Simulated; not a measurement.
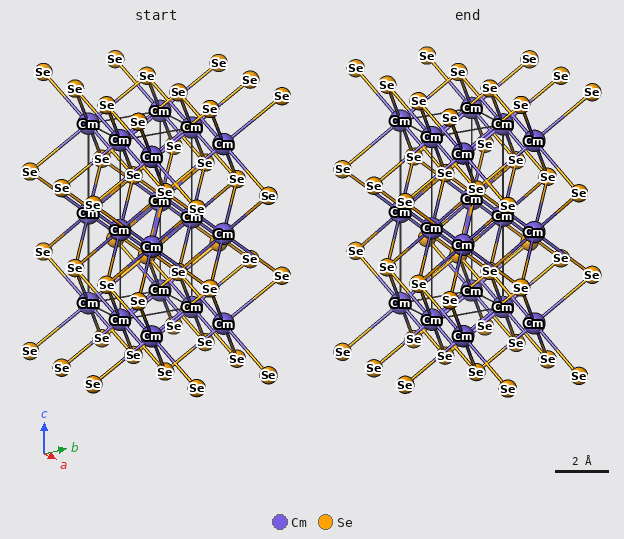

The structure of crystalline CmSe (built on the NiAs type) (coarse preliminary run) before (left) and after (right) a relaxation, at one scale.

Style: ball-and-stick. Shown: the cell of the calculation, repeated 2 × 1 × 1 with one cell outlined, slightly off an axis.

Case: volume 25.021 Å^3/atom.

Computed with DFT PBEsol, scalar-relativistic, plane waves, PAW. (plane-wave cutoff 420 eV; k-point mesh 6 × 6 × 4; occupations gaussian; smearing width 0.05 eV; collinear spin; cell relaxed at fixed volume; force threshold 0.04 eV/Å; at most 40 steps)

### What changed between the two?

No atom moves by more than 0.005 Å relative to the cell. The drawn cell changes at constant volume: a = b 4.067 → 4.033 Å (−0.8 %), c 6.986 → 7.105 Å (+1.7 %). The space group stays P6_3/mmc (No. 194). Over 1 accepted move (2 points after the start) the energy falls by 1.8 meV per atom. All forces vanish by symmetry, so only the cell relaxes. Pressure: −0.57 GPa at the start and −0.80 GPa at the end. At 1 point the geometry stayed and the basis and grid were re-selected for the new cell (energy shift of less than 0.05 meV per atom at most each time). The run may lie on a higher electronic state than the lowest, so the end point isn't shown to be the ground-state structure.

The PBEsol fixed-volume relaxation behind this (4 atoms in its input) took 9.5 s (wall time) on 4 threads (processor not recorded). The command was `dft run input.yaml --threads 4 --pin off --max-ram 4096MiB --backend cpu --events-out ev --progress --plain --runs-dir out`. The program was a development build.
